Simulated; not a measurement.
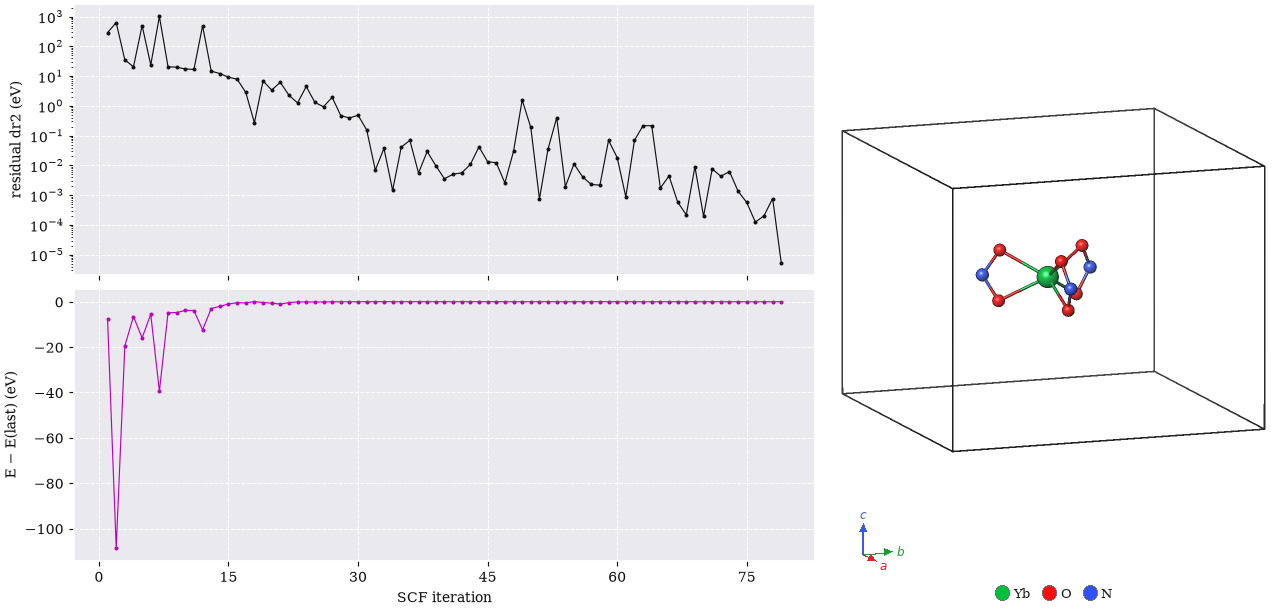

Beside the plot: the structure.

The plot shows the SCF iterations of a calculation: density residual dr2, Harris–Foulkes energy less its last value.

Program: an electronic-structure code.

```
crystal:
  lattice:
    - [13.12, 0.0, 0.0]
    - [0.0, 13.75, 0.0]
    - [0.0, 0.0, 11.08]
  atoms:
    - { symbol: Yb, position: [0.44756707, 0.50010691, 0.49988087], spin: 1.0, spin_axis: [0.0, 0.0, 1.0] }
    - { symbol: O, position: [0.60269131, 0.48900364, 0.59362455] }
    - { symbol: O, position: [0.60269131, 0.51120873, 0.40613718] }
    - { symbol: "N", position: [0.65672256, 0.50010545, 0.49988087] }
    - { symbol: O, position: [0.38008308, 0.63384509, 0.59362455] }
    - { symbol: O, position: [0.35992912, 0.62274255, 0.40613718] }
    - { symbol: "N", position: [0.34299009, 0.67294255, 0.49988087] }
    - { symbol: O, position: [0.35992759, 0.37747273, 0.59362455] }
    - { symbol: O, position: [0.38008079, 0.36637018, 0.40613718] }
    - { symbol: "N", position: [0.3429878, 0.32727273, 0.49988087] }
basis:
  ecutwfc: 420
  ecutrho_ratio: 4
kpoints:
  mp_grid: { grid: [1, 1, 1] }
hamiltonian:
  xc: pbe
scf:
  occupations: { method: gaussian, width: 0.01 }
output:
  forces: true
  eigenvalues: true
  populations: true
  hubbard: { sites: [{ species: Yb, l: f }] }
  write_density: true
  write_potential: true
  elf: true
  volumetric_format: npy
magnetization:
  noncollinear: true
  spin_orbit: true
```

Command:
```bash
dft run input.yaml --threads 4 --pin off --max-ram 8192MiB --backend cpu --events-out ev --progress --plain --runs-dir out
```

> Did the calculation converge?

It was still iterating, at step 79, when the time limit ended it. The residual goes from 290 at the first step to 5 × 10⁻⁶ at the last. The program keeps the magnetisation out of the quasi-Newton mixer until iteration 11 and then restarts the mixer with it.

Time and hardware: the run behind this (10 atoms in its input) was stopped at its time limit after 6.5 min of wall time on 4 threads of Arm Neoverse V1, with a peak memory of 3.8 GiB. The host was shared with other jobs. The program was a development build.
